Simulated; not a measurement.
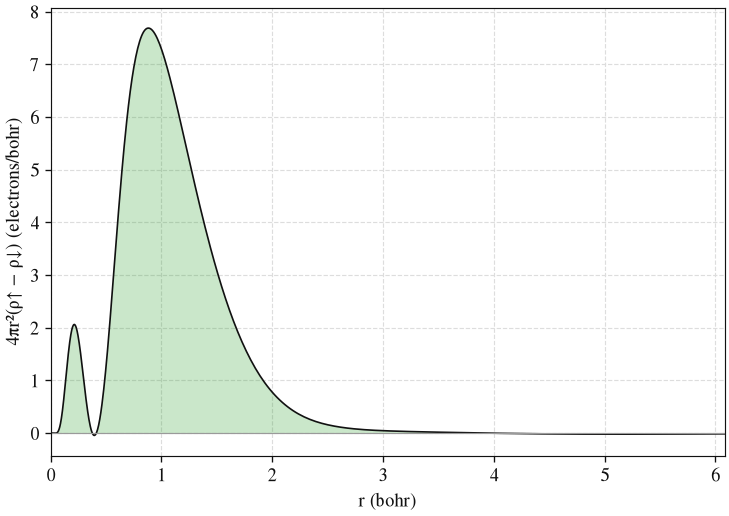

The Cm⁺ ion; electrons: [Rn] 5f7 7s2 (high spin). The calculation used the in-house radial solver at this level: non-relativistic Kohn-Sham, r2SCAN, spin-polarised, spherical densities, point nucleus.

The plot shows the radial spin density.

Read the plot.

The curve integrates to 7 unpaired electrons, held by 5f (+7). Its largest value, 7.69 electrons/bohr, lies near r = 0.88 bohr. Regions of the opposite sign hold 0.056 electrons in all, from the polarisation of filled shells. At the nucleus the spin density is 2.12 bohr⁻³.

Time and hardware: the run behind this took 0.55 s on one thread (processor not recorded).
